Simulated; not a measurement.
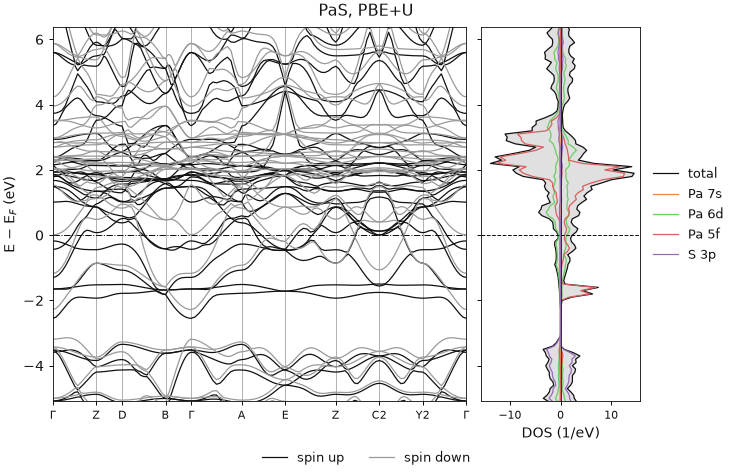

Simulated data, not a measurement (program: the program).

Band structure and density of states. Energies are counted from the Fermi level. The path runs straight from each named point to the next. The partial curves are projected on Löwdin-orthogonalised atomic shells. Spin-down states are drawn negative.

This input was run:

```
crystal:
  lattice:
    - [4.2110221087, 0.0, -0.0111787232]
    - [0.0, 4.2108295454, 0.0]
    - [0.0005275596, 0.0, 7.1013994305]
  atoms:
    - { symbol: Pa, position: [0.0, 0.5, 0.0], spin: 1.39 }
    - { symbol: Pa, position: [0.5, 0.0, 0.5], spin: 1.39 }
    - { symbol: S, position: [-0.0012024275, 0.0, 0.2500054032] }
    - { symbol: S, position: [0.0012024275, 0.0, 0.7499945968] }
basis:
  ecutwfc: 420
  ecutrho_ratio: 4
kpoints:
  mp_grid: { grid: [8, 8, 4] }
  band_path:
    path:
      - [0.0, 0.0, 0.0]
      - [0.0, 0.5, 0.0]
      - [0.0, 0.5, 0.5]
      - [0.0, 0.0, 0.5]
      - [0.0, 0.0, 0.0]
      - [-0.5, 0.0, 0.5]
      - [-0.5, 0.5, 0.5]
      - [0.0, 0.5, 0.0]
      - [-0.5, 0.5, 0.0]
      - [-0.5, 0.0, 0.0]
      - [0.0, 0.0, 0.0]
    npoints: 14
hamiltonian:
  xc: pbe
  hubbard: { sites: [{ species: Pa, l: f, u_eff: 3.0 }] }
scf:
  occupations: { method: gaussian, width: 0.05 }
  lower_state_search: "off"
  n_extra_bands: 31
output:
  forces: true
  stress: true
  eigenvalues: true
  populations: true
  hubbard: { sites: [{ species: Pa, l: f }] }
  dos: { projected: true, de: 0.02, nscf_kmesh: { grid: [12, 12, 6] } }
  bader: true
magnetization:
  spin_polarized: true
checkpoint:
  read: start.run
  write: ck
  compress: false
  write_wavefunctions: false
  write_every: 100000
```

### Does this material conduct, going by its bands?

A metal: bands cross the Fermi level along this path.

### How spin-polarised are the states at the Fermi level?

At the Fermi level spin up gives about 2.6 and spin down about 0.85 states per eV, a polarisation (up − down)/(up + down) of about 0.5.

The structure was built from a prototype or by substitution, so it need not be a known phase. Spin-orbit coupling is left out, which matters for Pa.

The run behind this (4 atoms in its input, 3 SCF iterations) took 2 min of wall time on 2 threads (processor not recorded). The program was a development build.
